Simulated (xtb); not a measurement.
# One shape, several levels: C3H3FO (SMILES C=C(F)C=O)

We compute a comparison of 4 runs (GFN-FF, GFN2-xTB, GFN0-xTB, GFN1-xTB) of C3H3FO. 

The calculation is run with xtb 6.7.1.

5 further runs of the same task are left out: 1 that didn't finish, 4 set aside as unsound or not needed.

### 1 Starting point

C3H3FO has 8 atoms, charge 0, and is taken as a singlet. As SMILES, `C=C(F)C=O`. Geometry: relaxed at GFN2-xTB. This is one conformer, not always the lowest.

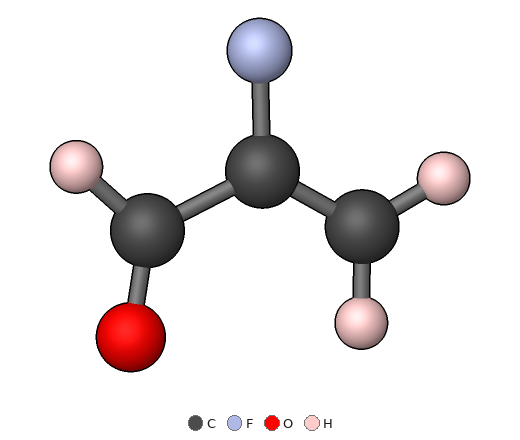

The structure, seen from a chosen angle (carbon dark grey, fluorine light blue, oxygen red, hydrogen pink).

### 2 Energy and gradient at GFN-FF (run 1)

Contents of input.xyz:

```xyz
8

C      0.45948     1.16156     0.12958
C      0.32931    -0.15347     0.25742
F      1.20383    -0.86867     0.99363
C     -0.73376    -0.96967    -0.35569
O     -1.61044    -0.53112    -1.04997
H      1.25746     1.70558     0.60313
H     -0.25585     1.70028    -0.46482
H     -0.65003    -2.04449    -0.11328
```

Started as:

```
$ xtb input.xyz --grad --chrg 0 --uhf 0 --gff > input.out
```

What it wrote:

```text
* xtb version 6.7.1
[...]
         ::                     SUMMARY                     ::
         :::::::::::::::::::::::::::::::::::::::::::::::::::::
         :: total energy              -1.364358010774 Eh    ::
         :: gradient norm              0.023959564159 Eh/a0 ::
         ::.................................................::
         :: bond energy               -1.363012572168 Eh    ::
         :: angle energy               0.002393323852 Eh    ::
         :: torsion energy             0.000000057122 Eh    ::
         :: repulsion energy           0.080714651312 Eh    ::
         :: electrostat energy        -0.082911310134 Eh    ::
         :: dispersion energy         -0.002672993957 Eh    ::
         :: HB energy                 -0.000000089392 Eh    ::
         :: XB energy                  0.000000000000 Eh    ::
         :: bonded atm energy          0.001130922592 Eh    ::
         :: external energy            0.000000000000 Eh    ::
         :: add. restraining           0.000000000000 Eh    ::
         :: total charge               0.000000000000 e     ::
[...]
molecular dipole:
                 x           y           z       tot (Debye)
 q only:        0.516       0.705       0.250       2.310
           -------------------------------------------------
          | TOTAL ENERGY               -1.364358010774 Eh   |
          | GRADIENT NORM               0.023959564159 Eh/α |
           -------------------------------------------------
########################################################################
[WARNING] Runtime exception occurred
-1- gfnff_setup: Could not read topology file.
########################################################################
[...]
```

Standard error:

```text
normal termination of xtb
```

Wall time 0.009 s (1 thread of Arm Neoverse V2, shared host).

### 3 Energy and forces at GFN2-xTB (run 2)

Contents of input.inp:

```
$chrg 0
$spin 0
$end
```

Contents of mol.xyz:

```xyz
8

C      0.45948000     1.16156000     0.12958000
C      0.32931000    -0.15347000     0.25742000
F      1.20383000    -0.86867000     0.99363000
C     -0.73376000    -0.96967000    -0.35569000
O     -1.61044000    -0.53112000    -1.04997000
H      1.25746000     1.70558000     0.60313000
H     -0.25585000     1.70028000    -0.46482000
H     -0.65003000    -2.04449000    -0.11328000
```

Started as:

```
$ xtb mol.xyz --grad --json -I input.inp --gfn2 > run.log 2> xtb.err
```

What it wrote (excerpt; [...] marks lines left out):

```text
* xtb version 6.7.1
[...]
          :  # basis functions                  23          :
[...]
          :  # electrons                        28          :
[...]
          :  Hamiltonian                  GFN2-xTB          :
[...]
          :  net charge                          0          :
          :  unpaired electrons                  0          :
[...]
   *** convergence criteria satisfied after 11 iterations ***
[...]
         ::                     SUMMARY                     ::
         :::::::::::::::::::::::::::::::::::::::::::::::::::::
         :: total energy             -16.687947759538 Eh    ::
         :: gradient norm              0.000170893910 Eh/a0 ::
         :: HOMO-LUMO gap              2.894189934959 eV    ::
         ::.................................................::
         :: SCC energy               -16.858907974045 Eh    ::
         :: -> isotropic ES            0.030799188857 Eh    ::
         :: -> anisotropic ES         -0.000033058772 Eh    ::
         :: -> anisotropic XC          0.001036379229 Eh    ::
         :: -> dispersion             -0.003491905597 Eh    ::
         :: repulsion energy           0.170960214507 Eh    ::
         :: add. restraining           0.000000000000 Eh    ::
         :: total charge              -0.000000000000 e     ::
         :::::::::::::::::::::::::::::::::::::::::::::::::::::
[...]
        14        2.0000           -0.4277106             -11.6386 (HOMO)
        15                         -0.3213510              -8.7444 (LUMO)
[...]
molecular dipole:
                 x           y           z       tot (Debye)
 q only:        0.294       0.478       0.130
   full:        0.391       0.411       0.210       1.538
molecular quadrupole (traceless):
[...]
          | TOTAL ENERGY              -16.687947759538 Eh   |
          | GRADIENT NORM               0.000170893910 Eh/α |
          | HOMO-LUMO GAP               2.894189934959 eV   |
           -------------------------------------------------
[...]
```

Standard error:

```text
normal termination of xtb
```

Run time: 0.017 s. Hardware: 1 thread of Arm Neoverse V2, shared host.

Run 3 isn't shown in full; the table further down has it.

### 4 Energy and gradient at GFN1-xTB (run 4)

Contents of .CHRG:

```
0
```

Contents of .UHF:

```
0
```

Contents of input.xyz:

```xyz
8

C      0.459480     1.161560     0.129580
C      0.329310    -0.153470     0.257420
F      1.203830    -0.868670     0.993630
C     -0.733760    -0.969670    -0.355690
O     -1.610440    -0.531120    -1.049970
H      1.257460     1.705580     0.603130
H     -0.255850     1.700280    -0.464820
H     -0.650030    -2.044490    -0.113280
```

Started as:

```
$ xtb --gfn1 --json --grad --parallel 1 -- input.xyz > input.out 2> xtb.err
```

What it wrote:

```text
* xtb version 6.7.1
[...]
[WARNING] Please study the warnings concerning your input carefully
-1- prog_main_parseArguments: The use of '--gfn1' is discouraged, please use '--gfn 1' next time
########################################################################
[...]
          :  # basis functions                  26          :
[...]
          :  # electrons                        28          :
[...]
          :  Hamiltonian                  GFN1-xTB          :
[...]
          :  net charge                          0          :
          :  unpaired electrons                  0          :
[...]
   *** convergence criteria satisfied after 10 iterations ***
[...]
         ::                     SUMMARY                     ::
         :::::::::::::::::::::::::::::::::::::::::::::::::::::
         :: total energy             -17.742347256435 Eh    ::
         :: gradient norm              0.014343981535 Eh/a0 ::
         :: HOMO-LUMO gap              3.301625185769 eV    ::
         ::.................................................::
         :: SCC energy               -17.908551053592 Eh    ::
         :: -> electrostatic           0.063663633900 Eh    ::
         :: repulsion energy           0.168241676361 Eh    ::
         :: dispersion energy         -0.002037879204 Eh    ::
         :: halogen bond corr.         0.000000000000 Eh    ::
         :: add. restraining           0.000000000000 Eh    ::
         :: total charge              -0.000000000000 e     ::
         :::::::::::::::::::::::::::::::::::::::::::::::::::::
[...]
        14        2.0000           -0.4661624             -12.6849 (HOMO)
        15                         -0.3448299              -9.3833 (LUMO)
[...]
     #   Z sym  total        # sym  WBO       # sym  WBO       # sym  WBO
 ---------------------------------------------------------------------------
     1   6      3.989 --     2      1.835     6      0.975     7      0.971
     2   6      3.868 --     1      1.835     4      1.029     3      0.940
     3   9      1.077 --     2      0.940
     4   6      3.865 --     5      1.824     2      1.029     8      0.941
     5   8      2.015 --     4      1.824
     6   1      0.998 --     1      0.975
     7   1      1.001 --     1      0.971
     8   1      1.011 --     4      0.941
 ---------------------------------------------------------------------------
[...]
          | TOTAL ENERGY              -17.742347256435 Eh   |
          | GRADIENT NORM               0.014343981535 Eh/α |
          | HOMO-LUMO GAP               3.301625185769 eV   |
           -------------------------------------------------
[...]
```

Standard error:

```text
normal termination of xtb
```

It took 0.017 s on 1 thread of Arm Neoverse V2, shared host.

### 5 The series

```csv
run,level,energy (Eh),dipole moment (D),dispersion energy (kJ/mol),largest force (eV/Å),wall time
1,GFN-FF,-1.364358,2.31,-7.02,0.809,0.009 s
2,GFN2-xTB,-16.687948,1.54,-9.17,0.005,0.017 s
3,GFN0-xTB,-15.087160,0.89,-4.32,1.105,0.017 s
4,GFN1-xTB,-17.742347,2.10,-5.35,0.465,0.017 s
```

### 6 Summary of results

| quantity | value |
| --- | --- |
| run 4: total energy | -17.74235 Eh |
| run 4: dipole moment | 2.10 D |
| run 4: HOMO energy | -12.68 eV |
| run 4: LUMO energy | -9.38 eV |
| run 4: HOMO–LUMO gap | 3.30 eV |
| run 4: dispersion energy | -5.35 kJ/mol |
| run 4: largest force on an atom | 0.465 eV/Å |

What this shows: The dipole moment (its size) runs from 0.89 D (GFN0-xTB) to 2.31 D (GFN-FF). Over runs 2, 3, 4 the HOMO–LUMO gap runs from 2.64 eV (GFN0-xTB) to 3.30 eV (GFN1-xTB). Force-field and semi-empirical energies have zeros of their own, so their totals don't compare. All runs together took 0.06 s, the longest 0.017 s.
